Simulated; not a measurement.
## Simulated STM of Ir(221)

Wanted: filled- and empty-state images of Ir(221).

Main program and level: unnamed code; plane-wave DFT, LDA, built-in PAW, in the first sound run; inputs show where later runs differ.

## (1) Starting point

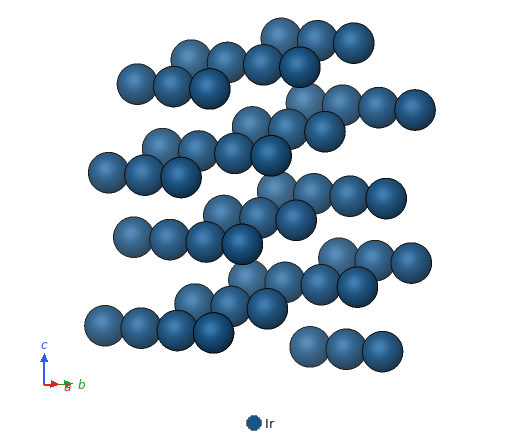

Start, viewed from the side, with the c axis up; iridium blue. 3×1×1 cells are drawn. Some periodic images of atoms are drawn too.

The cell holds 15 atoms: 15 Ir. Its edges and angles: a = 2.715 Å, b = 8.146 Å, c = 25.960 Å, α = 90.0°, β = 90.0°, γ = 90.0°. Vacuum lies along c.

## (2) Relaxation

The structure is relaxed first, because levels and dipoles at a surface follow the positions of the outer atoms.

input.yaml

```yaml
crystal:
  lattice:
    - [2.71529004, 0.0, 0.0]
    - [0.0, 8.14587012, 0.0]
    - [0.0, 0.0, 25.96]
  atoms:
    - { symbol: Ir, position: [0.5, 0.83333333, 0.3274268105] }
    - { symbol: Ir, position: [0.0, 0.11111111, 0.3520801233] }
    - { symbol: Ir, position: [0.5, 0.38888889, 0.3767334361] }
    - { symbol: Ir, position: [0.0, 0.66666667, 0.4013867488] }
    - { symbol: Ir, position: [0.5, 0.94444444, 0.4260400616] }
    - { symbol: Ir, position: [0.0, 0.22222222, 0.4506933744] }
    - { symbol: Ir, position: [0.5, 0.5, 0.4753466872] }
    - { symbol: Ir, position: [0.0, 0.77777778, 0.5] }
    - { symbol: Ir, position: [0.5, 0.05555556, 0.5246533128] }
    - { symbol: Ir, position: [0.0, 0.33333333, 0.5493066256] }
    - { symbol: Ir, position: [0.5, 0.61111111, 0.5739599384] }
    - { symbol: Ir, position: [0.0, 0.88888889, 0.5986132512] }
    - { symbol: Ir, position: [0.5, 0.16666667, 0.6232665639] }
    - { symbol: Ir, position: [0.0, 0.44444444, 0.6479198767] }
    - { symbol: Ir, position: [0.5, 0.72222222, 0.6725731895] }
kpoints:
  mp_grid: { grid: [10, 4, 1] }
hamiltonian:
  xc: lda
scf:
  occupations: { method: fermi_dirac, width: 0.1 }
  convergence: { dr2_threshold: 1.0e-08 }
efield:
  axis: 3
  dipole_correction: true
  ramp_position: 0.97
  ramp_width: 0.06
relax:
  f_tol: 0.015
  max_steps: 90
  constraints: [{ sites: [0, 1, 2, 3, 4] }]
output:
  write_potential: true
  write_density: true
  volumetric_format: npy
```

Command:

```console
> dft run input.yaml --threads 4 --pin off --max-ram 6144MiB --backend cpu --events-out ev --progress --plain --runs-dir out
```

Numbers of over 12 decimals in the logs are rounded to 6 here.

Output:

```text
Engine: dft, aarch64-unknown-linux-gnu
Pseudopotentials: kind: paw
Pseudopotential: Ir, paw, valence charge 17, recommended cutoff 420 eV (normal), Ir.paw
Functional definition: SPW92
  exchange = slater_x
  correlation = pw_c
Crystal: 15 atoms, lattice volume = 574.194 Å³
Basis set: ecut = 420 eV, 11325 PW (Γ)
Bands: 153, of which v1, the nominal top of the filled ones, is band 128 counted from 1 (127 counted from 0)
Symmetry: 2 space group operations
k-points: 18 of 40 (time reversal used)
Non-local potential: Ir, projectors of the file, l = 0: 3, l = 1: 2, l = 2: 2, l = 3: 1
PAW form: soft (Blöchl's): semilocal exchange-correlation on the pseudo side does not see the compensation charge
PAW frozen core: Ir, regenerated for the run's functional, and the local potential with it (the file was generated under x = pbe(κ = 0.804, μ = 0.219515), c = pbe(β = 0.066725))
PAW one-centre angular grid: Ir, 590 points (default); XC on 64 Gauss nodes
Initial density: superposition of atomic densities (neutral atoms: chi_scale 0, normalization atom), corrected by the library's trained network
Initial wavefunctions: pseudopotential atomic-orbital guess
Functional: x = slater, c = lda
SCF iter   1: F=—  HF=-174941.570819 eV  |F-HF|=—  |Δ(HF+E_count)|=         —  Δρ=8.17e-3  dr2=2.48e0  ethr=1.77e-3  p=-0.000 e·Å  D=-6.04e-10 V/Å  ΔV_dip=0.00 eV  dr2_dipole=1.63e-6  V_vac-E_F(+/−)=5.26/5.26 eV  ⟨swp⟩=7.7  Hψ=11871  notcnv=0  defer=25
efield: sawtooth ramp at fractional position 0.9700 (set: `efield.ramp_position`, or a place that a band, a saddle search or an elastic batch's reference lends), width 0.0600; the density the first Hamiltonian is built on has a dipole p = -0.000 e·Å; the dipole correction subtracts the counter field D = -6.04e-10 V/Å, which shifts the + side's vacuum level by +0.00 eV against the − side's; the planar-averaged density in the ramp window peaks in size at 1.3e-6 e/Å³
preconditioner: auto → LDOS  [metal: Δε(μ)=0.015 eV  Ē_g=6.040 eV  σ=0.100 eV  W_gap=0.04  n_scr=106 (ndim 8)  ℏωp=18.0 eV  f_vac=0.566  D(μ)=17.10/eV (n_scr^D=90)  β→1.0]
SCF iter   2: F=—  HF=-174941.513583 eV  |F-HF|=—  |Δ(HF+E_count)|=   5.72e-2  Δρ=2.92e-3  dr2=6.24e-2  ethr=9.72e-4  p=-0.000 e·Å  D=-6.32e-6 V/Å  ΔV_dip=0.00 eV  dr2_dipole=2.86e-7  V_vac-E_F(+/−)=5.53/5.53 eV  ⟨swp⟩=2.1  Hψ=3259  notcnv=0  defer=57
SCF iter   3: F=—  HF=-174941.502389 eV  |F-HF|=—  |Δ(HF+E_count)|=   1.12e-2  Δρ=1.14e-3  dr2=1.35e-2  ethr=2.45e-5  p=0.000 e·Å  D=7.32e-6 V/Å  ΔV_dip=-0.00 eV  dr2_dipole=1.94e-6  V_vac-E_F(+/−)=5.57/5.57 eV  ⟨swp⟩=2.8  Hψ=5805  notcnv=0  defer=57
SCF iter   4: F=—  HF=-174941.500567 eV  |F-HF|=—  |Δ(HF+E_count)|=   1.82e-3  Δρ=2.00e-4  dr2=1.16e-3  ethr=5.29e-6  p=0.000 e·Å  D=1.91e-6 V/Å  ΔV_dip=-0.00 eV  dr2_dipole=1.29e-8  V_vac-E_F(+/−)=5.58/5.58 eV  ⟨swp⟩=2.0  Hψ=3897  notcnv=0  defer=57
SCF iter   5: F=—  HF=-174941.500495 eV  |F-HF|=—  |Δ(HF+E_count)|=   7.24e-5  Δρ=9.06e-5  dr2=1.70e-4  ethr=4.55e-7  p=-0.000 e·Å  D=-6.25e-7 V/Å  ΔV_dip=0.00 eV  dr2_dipole=4.25e-9  V_vac-E_F(+/−)=5.59/5.59 eV  ⟨swp⟩=3.0  Hψ=5071  notcnv=0  defer=57
SCF iter   6: F=—  HF=-174941.500468 eV  |F-HF|=—  |Δ(HF+E_count)|=   2.68e-5  Δρ=3.26e-5  dr2=1.16e-5  ethr=6.65e-8  p=0.000 e·Å  D=4.65e-7 V/Å  ΔV_dip=-0.00 eV  dr2_dipole=2.53e-10  V_vac-E_F(+/−)=5.60/5.60 eV  ⟨swp⟩=2.1  Hψ=3949  notcnv=0  defer=57
SCF iter   7: F=—  HF=-174941.499810 eV  |F-HF|=—  |Δ(HF+E_count)|=   6.58e-4  Δρ=1.33e-5  dr2=2.59e-6  ethr=4.54e-9  p=-0.000 e·Å  D=-8.76e-8 V/Å  ΔV_dip=0.00 eV  dr2_dipole=7.66e-10  V_vac-E_F(+/−)=5.60/5.60 eV  ⟨swp⟩=2.8  Hψ=5173  notcnv=0  defer=54
SCF iter   8: F=—  HF=-174941.499811 eV  |F-HF|=—  |Δ(HF+E_count)|=   5.99e-7  Δρ=5.19e-6  dr2=2.95e-7  ethr=1.01e-9  p=-0.000 e·Å  D=-7.78e-8 V/Å  ΔV_dip=0.00 eV  dr2_dipole=3.21e-11  V_vac-E_F(+/−)=5.60/5.60 eV  ⟨swp⟩=2.2  Hψ=4020  notcnv=0  defer=53
SCF iter   9: F=—  HF=-174941.499811 eV  |F-HF|=—  |Δ(HF+E_count)|=   4.64e-7  Δρ=1.83e-6  dr2=3.11e-8  ethr=1.16e-10  p=0.000 e·Å  D=2.85e-8 V/Å  ΔV_dip=-0.00 eV  dr2_dipole=5.49e-13  V_vac-E_F(+/−)=5.60/5.60 eV  ⟨swp⟩=3.0  Hψ=5053  notcnv=0  defer=53
SCF iter  10: F=-174941.499811 eV  HF=-174941.499811 eV  |F-HF|=5.18e-9  |Δ(HF+E_count)|=   5.42e-8  Δρ=6.25e-7  dr2=4.17e-9  ethr=3.92e-12  p=-0.000 e·Å  D=-3.18e-8 V/Å  ΔV_dip=0.00 eV  dr2_dipole=1.76e-13  V_vac-E_F(+/−)=5.60/5.60 eV  ⟨swp⟩=10.1  Hψ=19581  notcnv=0
SCF 1 converged in 10 iterations: F = -174941.499811 eV  dr2 = 4.17e-9
  greatest PAW one-centre occupation: 1.000 electrons in one spin orbital (limit 2), on the Ir atom at site 6 (counted from 0), in its partial waves of l = 0
relax step   1: F+E_penalty+E_count = -174941.49981144 eV  Δ(F+E_penalty+E_count) = +0.000e0 eV  max|allowed force component| = 2.000e0 eV/Å  Δτ_max = 0.0000 Å  (10 SCF iters, accepted)
Initial density: handed on by an earlier stage of this run
Initial wavefunctions: those handed on with the density
iter 1 solved again at ethr=1.68e-3 eV; its pass at ethr=3.10e-3 eV (dr2=4.28e0 eV) is discarded
SCF iter   1: F=—  HF=-174941.927645 eV  |F-HF|=—  |Δ(HF+E_count)|=         —  Δρ=9.51e-3  dr2=3.70e0  ethr=1.68e-3  p=0.000 e·Å  D=1.15e-7 V/Å  ΔV_dip=-0.00 eV  dr2_dipole=1.43e0  V_vac-E_F(+/−)=5.57/5.57 eV  ⟨swp⟩=1.3  Hψ=9020  notcnv=0  defer=60
efield: sawtooth ramp at fractional position 0.9700 (set: `efield.ramp_position`, or a place that a band, a saddle search or an elastic batch's reference lends), width 0.0600; the density the first Hamiltonian is built on has a dipole p = 0.000 e·Å; the dipole correction subtracts the counter field D = 1.15e-7 V/Å, which shifts the + side's vacuum level by -0.00 eV against the − side's; the planar-averaged density in the ramp window peaks in size at 2.5e-6 e/Å³
preconditioner: auto → LDOS  [metal: Δε(μ)=0.006 eV  Ē_g=6.165 eV  σ=0.100 eV  W_gap=0.01  n_scr=106 (ndim 8)  ℏωp=18.0 eV  f_vac=0.571  D(μ)=17.26/eV (n_scr^D=98)  β→1.0]
SCF iter   2: F=—  HF=-174941.868795 eV  |F-HF|=—  |Δ(HF+E_count)|=   5.89e-2  Δρ=3.65e-3  dr2=1.60e-1  ethr=1.45e-3  p=0.020 e·Å  D=6.26e-3 V/Å  ΔV_dip=-0.16 eV  dr2_dipole=4.08e-4  V_vac-E_F(+/−)=5.45/5.61 eV  ⟨swp⟩=2.2  Hψ=4046  notcnv=0  defer=60
SCF iter   3: F=—  HF=-174941.836224 eV  |F-HF|=—  |Δ(HF+E_count)|=   3.26e-2  Δρ=1.78e-3  dr2=6.15e-2  ethr=6.29e-5  p=0.011 e·Å  D=3.55e-3 V/Å  ΔV_dip=-0.09 eV  dr2_dipole=5.87e-4  V_vac-E_F(+/−)=5.52/5.61 eV  ⟨swp⟩=2.8  Hψ=5615  notcnv=0  defer=60
[...]
SCF 3 converged in 10 iterations: F = -174941.922610 eV  dr2 = 8.29e-9
relax step   3: F+E_penalty+E_count = -174941.92260971 eV  Δ(F+E_penalty+E_count) = -1.000e-1 eV  max|allowed force component| = 2.056e-1 eV/Å  Δτ_max = 0.1507 Å  (10 SCF iters, accepted)
[...]
relax step   4: F+E_penalty+E_count = -174941.93214281 eV  Δ(F+E_penalty+E_count) = -9.533e-3 eV  max|allowed force component| = 9.526e-2 eV/Å  Δτ_max = 0.0487 Å  (8 SCF iters, accepted)
[...]
relax step   5: F+E_penalty+E_count = -174941.93341826 eV  Δ(F+E_penalty+E_count) = -1.275e-3 eV  max|allowed force component| = 1.759e-2 eV/Å  Δτ_max = 0.0178 Å  (7 SCF iters, accepted)
SCF iter   1: F=—  HF=-174941.934159 eV  |F-HF|=—  |Δ(HF+E_count)|=         —  Δρ=1.23e-4  dr2=9.16e-5  ethr=5.46e-7  p=0.007 e·Å  D=2.31e-3 V/Å  ΔV_dip=-0.06 eV  dr2_dipole=1.89e-5  V_vac-E_F(+/−)=5.54/5.60 eV  ⟨swp⟩=2.4  Hψ=4639  notcnv=0  defer=61
efield: sawtooth ramp at fractional position 0.9700 (set: `efield.ramp_position`, or a place that a band, a saddle search or an elastic batch's reference lends), width 0.0600; the density the first Hamiltonian is built on has a dipole p = 0.007 e·Å; the dipole correction subtracts the counter field D = 2.31e-3 V/Å, which shifts the + side's vacuum level by -0.06 eV against the − side's; the planar-averaged density in the ramp window peaks in size at 1.7e-6 e/Å³
preconditioner: auto → LDOS  [metal: Δε(μ)=0.008 eV  Ē_g=6.234 eV  σ=0.100 eV  W_gap=0.02  n_scr=106 (ndim 8)  ℏωp=18.0 eV  f_vac=0.574  D(μ)=16.80/eV (n_scr^D=82)  β→1.0]
SCF iter   2: F=—  HF=-174941.934160 eV  |F-HF|=—  |Δ(HF+E_count)|=   1.45e-6  Δρ=3.90e-5  dr2=1.65e-5  ethr=3.59e-8  p=0.007 e·Å  D=2.29e-3 V/Å  ΔV_dip=-0.06 eV  dr2_dipole=2.33e-9  V_vac-E_F(+/−)=5.54/5.60 eV  ⟨swp⟩=3.1  Hψ=6241  notcnv=0  defer=61
SCF iter   3: F=—  HF=-174941.933481 eV  |F-HF|=—  |Δ(HF+E_count)|=   6.79e-4  Δρ=2.43e-5  dr2=9.67e-6  ethr=6.46e-9  p=0.007 e·Å  D=2.30e-3 V/Å  ΔV_dip=-0.06 eV  dr2_dipole=1.82e-9  V_vac-E_F(+/−)=5.54/5.60 eV  ⟨swp⟩=2.2  Hψ=4935  notcnv=0  defer=61
SCF iter   4: F=—  HF=-174941.933479 eV  |F-HF|=—  |Δ(HF+E_count)|=   2.37e-6  Δρ=5.15e-6  dr2=2.62e-7  ethr=3.79e-9  p=0.007 e·Å  D=2.30e-3 V/Å  ΔV_dip=-0.06 eV  dr2_dipole=2.51e-10  V_vac-E_F(+/−)=5.54/5.60 eV  ⟨swp⟩=3.1  Hψ=4938  notcnv=0  defer=61
SCF iter   5: F=—  HF=-174941.933479 eV  |F-HF|=—  |Δ(HF+E_count)|=   2.15e-8  Δρ=1.25e-6  dr2=1.98e-8  ethr=1.03e-10  p=0.007 e·Å  D=2.30e-3 V/Å  ΔV_dip=-0.06 eV  dr2_dipole=6.51e-12  V_vac-E_F(+/−)=5.54/5.60 eV  ⟨swp⟩=2.3  Hψ=4725  notcnv=0  defer=61
SCF iter   6: F=-174941.933479 eV  HF=-174941.933479 eV  |F-HF|=5.82e-11  |Δ(HF+E_count)|=   1.04e-8  Δρ=4.26e-7  dr2=2.35e-9  ethr=3.92e-12  p=0.007 e·Å  D=2.30e-3 V/Å  ΔV_dip=-0.06 eV  dr2_dipole=2.95e-11  V_vac-E_F(+/−)=5.54/5.60 eV  ⟨swp⟩=10.3  Hψ=19664  notcnv=0
SCF 6 converged in 6 iterations: F = -174941.933479 eV  dr2 = 2.35e-9
relax step   6: F+E_penalty+E_count = -174941.93347887 eV  Δ(F+E_penalty+E_count) = -6.061e-5 eV  max|allowed force component| = 2.236e-3 eV/Å  Δτ_max = 0.0026 Å  (6 SCF iters, accepted)
NSCF: frozen V_eff on 18 k-points
the band table was solved once a step of the walk had ended and its energy, with any forces and stress, was formed, with the checks that follow a solve (12481 applications of the Hamiltonian). They found nothing against the state; the energy, forces and stress were not computed again (output.eigenvalues in the input reference)
WARN: The output density's exchange-correlation potential varies sharply where the density is thin. Do not read a vacuum level from v_tot or v_xc, or from such a field of the output density. On a cell that repeats whose density bears no net charge and no dipole along the vacuum's axis use v_es (v_loc + v_h of the components); under efield.dipole_correction with no amplitude use v_es + v_field, which holds any externa [...]
SCF converged after 6 iterations
Free energy (F): -174941.933479 eV
Harris-Foulkes:  -174941.933479 eV  (|F-HF|=5.82e-11)
Internal energy: -174941.377880 eV  (E = F + TS)
E sigma→0 (E₀):  -174941.655679 eV
Entropy (-TS):   -0.555599 eV (-37.040 meV/atom)
Fermi energy:    5.868782 eV
Dipole field:    D = 0.002292 V/Å  (p = 0.007274 e·Å, saw-weighted, corrected)
Work function:   Φ+ = 5.5388 eV   Φ− = 5.5983 eV
Levels:          The Fermi level and band energies are counted from a zero that moves with the ramp; work functions are not
--- Per-component energies (eV) ---
  E_band       = -6254.061828
  E_kinetic    = 9339.445361
  E_local      = -484242.775896  (includes V_loc(G=0)·N_el)
  E_nonlocal   = 1202.751672
  E_hartree    = 237752.599794
  E_xc         = -3985.188474
  E_vxc        = -4483.734420  (∫ρ·V_xc dr)
  E_paw        = -134299.903729  (= ΣΔE_a)
  E_vpaw       = -3574.991946  (= ΣTr[D̂ρ^β])
  E_aug_tail   = 0.000676  (compensation charges beyond the density's cutoff)
  E_efield     = 0.000008  (sawtooth field / dipole correction)
  E_vefield    = 0.042908  (∫n·V_field dr)
  E_ewald      = 199285.518675
  E_core_change = 6.174032  (= ΣΔE_core)
  E_smearing   = -0.555599  (= −TS)
  E_closure    = 0.000000  (closes the sum)
  Σ components = -174941.933479   (vs F -174941.933479, Δ=0.00e0)
--- Forces (eV/Å), atoms counted from 1 ---
  atom   1  Ir     0.00000000     0.87428288     1.84527471
  atom   2  Ir     0.00000000    -0.55065074     0.23697101
  atom   3  Ir     0.00000000    -0.38842966     0.01152075
  atom   4  Ir     0.00000000    -0.00054337    -1.20927652
  atom   5  Ir     0.00000000     0.06504038    -0.88502947
  atom   6  Ir     0.00000000     0.00197945     0.00068086
  atom   7  Ir     0.00000000     0.00018020    -0.00146109
  atom   8  Ir     0.00000000    -0.00064284    -0.00062013
  atom   9  Ir     0.00000000     0.00094805    -0.00028029
  atom  10  Ir     0.00000000    -0.00130124     0.00114980
  atom  11  Ir     0.00000000     0.00095436    -0.00159542
  atom  12  Ir     0.00000000    -0.00223616     0.00123566
  atom  13  Ir     0.00000000    -0.00102953     0.00015750
  atom  14  Ir     0.00000000    -0.00063156     0.00004236
  atom  15  Ir     0.00000000     0.00206530     0.00136054
  max |Σ_I F_I| component: 1.30e-4 eV/Å
--- Band table (eV; the first three rows and the last of 18) ---
  k-point 0: bands = [... 124 lower, 5.1389, 5.2184, 5.4875, 5.4952, 5.6420, 5.7244, 5.8790, 5.9671, ... 21 higher]
  k-point 1: bands = [... 124 lower, 5.1836, 5.2662, 5.4375, 5.5691, 5.6017, 5.7615, 5.8835, 5.9783, ... 21 higher]
  k-point 2: bands = [... 124 lower, 5.3072, 5.3601, 5.4545, 5.5056, 5.6888, 5.9565, 6.0451, 6.0808, ... 21 higher]
  k-point 17: bands = [... 124 lower, 6.6693, 6.6699, 6.7451, 6.7783, 6.8904, 6.9555, 7.0260, 7.0696, ... 21 higher]
--- Relaxed structure (6 steps of the walk, 6 accepted, 0 SCFs on fresh bases) ---
  F+E_penalty+E_count = -174941.93347887 eV   max|allowed force component| = 2.236e-3 eV/Å
  atoms:
    - { symbol: Ir, position: [0.5, 0.833333, 0.3274268105] }
    - { symbol: Ir, position: [0.0, 0.111111, 0.352080] }
    - { symbol: Ir, position: [0.5, 0.38888889, 0.376733] }
    - { symbol: Ir, position: [0.0, 0.66666667, 0.401387] }
    - { symbol: Ir, position: [0.5, 0.94444444, 0.426040] }
    - { symbol: Ir, position: [0.0, 0.223838, 0.447989] }
    - { symbol: Ir, position: [0.5, 0.500184, 0.473440] }
    - { symbol: Ir, position: [0.0, 0.778087, 0.498246] }
    - { symbol: Ir, position: [0.5, 0.054699, 0.521331] }
    - { symbol: Ir, position: [0.0, 0.329581, 0.545054] }
    - { symbol: Ir, position: [0.5, 0.608496, 0.569054] }
    - { symbol: Ir, position: [0.0, 0.892564, 0.598099] }
    - { symbol: Ir, position: [0.5, 0.169476, 0.617421] }
    - { symbol: Ir, position: [0.0, 0.442275, 0.640693] }
    - { symbol: Ir, position: [0.5, 0.708620, 0.662607] }
```

Run time: 4.7 min. Hardware: 4 threads of Arm Neoverse V2, shared host; peak memory 2.3 GiB; 18 min of CPU time.

The steps of the relaxation:

```csv
step,energy less that of the first step (eV),largest force component (eV/Å)
1,0.0000,2.0003
2,-0.3228,0.8623
3,-0.4228,0.2056
4,-0.4323,0.0953
5,-0.4336,0.0176
6,-0.4337,0.0022
```

Forces are held to the 2 operations that the run works with; a distortion that breaks them can't arise in this run.

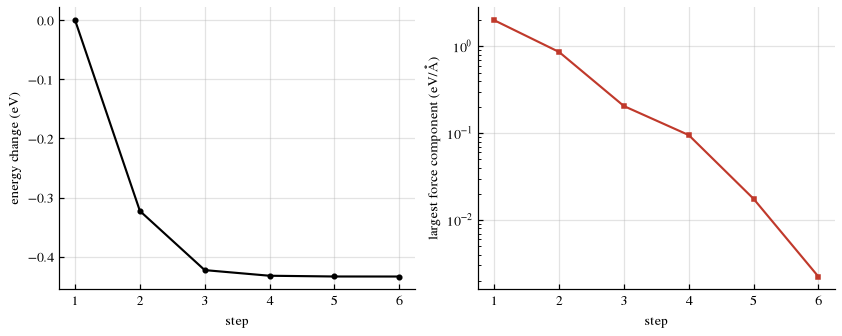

Energy and largest force along the relaxation.

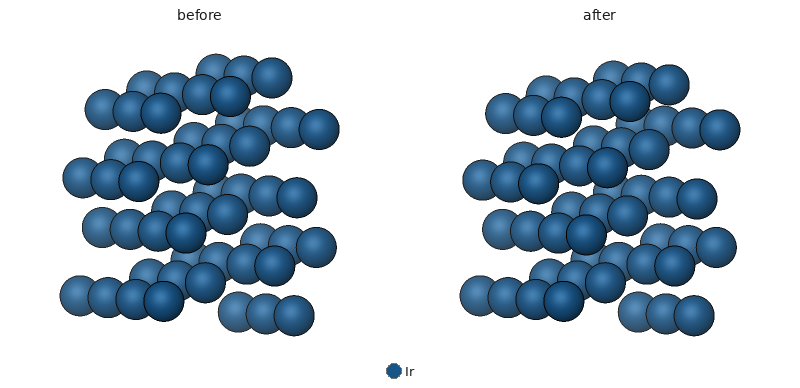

Before and after, at one scale.

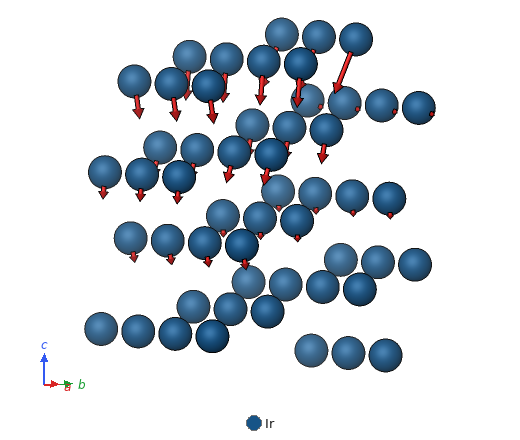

Displacements in the relaxation, exaggerated; the longest in the cell stands for 0.28 Å. 3×1×1 cells are drawn. Some periodic images of atoms are drawn too.

The atoms that moved most (Å):

```csv
atom,dx,dy,dz,length
Ir15,0.000,-0.111,-0.259,0.281
Ir14,0.000,-0.018,-0.188,0.188
Ir13,0.000,0.023,-0.152,0.153
Ir11,0.000,-0.021,-0.127,0.129
Ir10,0.000,-0.031,-0.110,0.115
Ir9,0.000,-0.007,-0.086,0.087
Ir6,0.000,0.013,-0.070,0.071
Ir7,0.000,0.001,-0.049,0.050
```

Numbers from this step:

```yaml
energy_at_zero_smearing: -174941.6557 eV
work_function_upper_face: 5.539 eV
work_function_lower_face: 5.598 eV
dipole_along_the_normal: 0.007274 e·Å
step_between_the_vacuum_levels: -0.05950 eV
```

The relaxation took 6 steps and lowered the energy by 0.43 eV; the largest force on the free atoms ends at 0.0022 eV/Å.

The work function of the upper face is 5.54 eV.

[end of part 1 of 3]

[Logs are printed without paths, hosts, clocks, repeated set-up lines and the standing remarks that a program may print on its own settings, such as how far it seeks lower states.]

[Hosts, paths, dates, database ids (printed as entryN), source tags and the programs' standing remarks are cut or masked in the printed files.]
